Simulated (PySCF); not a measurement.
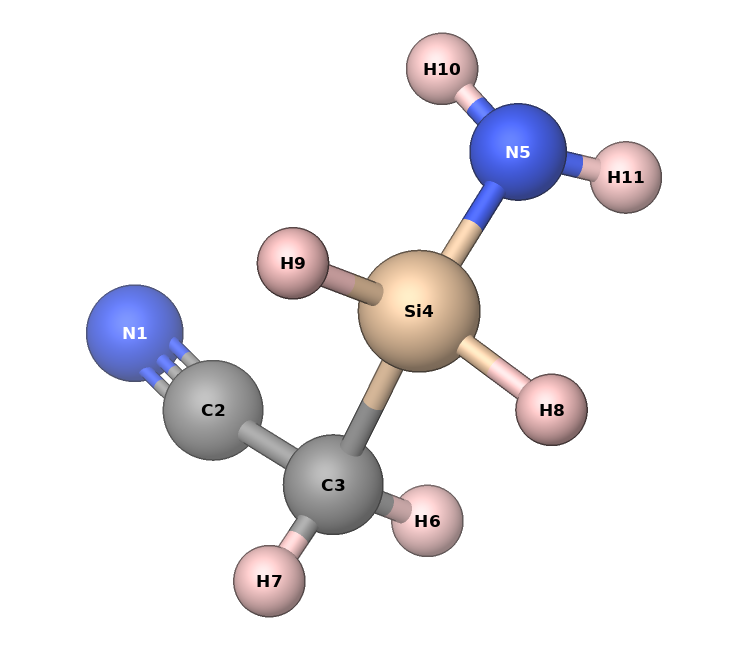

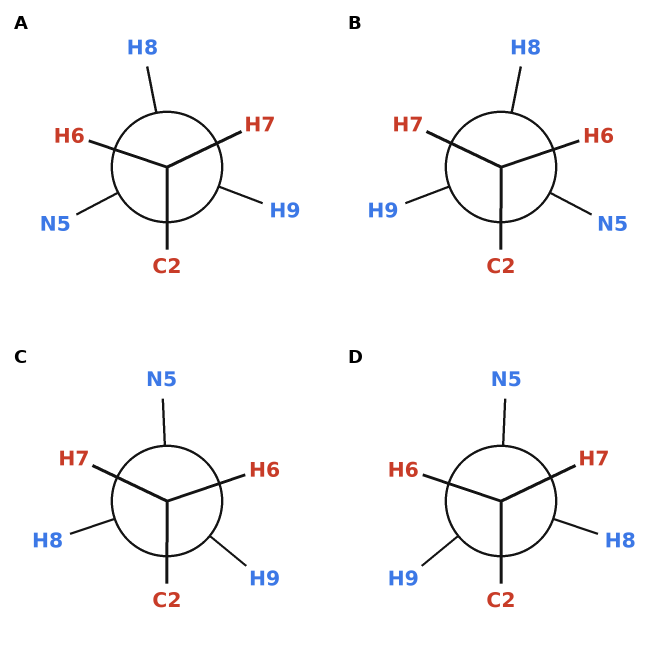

Distant atoms are faded towards the background colour. Bonds that would overlap in a projection are set slightly apart. Geometry: a frame of a GFN2-xTB molecular-dynamics simulation, not a minimum.

**Which Newman projection shows the view along C3–Si4, with C3 in front?**

B. The torsion angle C2–C3–Si4–N5 is −62°, synclinal (gauche).

Cost: the PBE0/pcSseg-1 NMR shielding run behind this (11 atoms in its input) took 21 s (wall time) on one thread (processor not recorded).
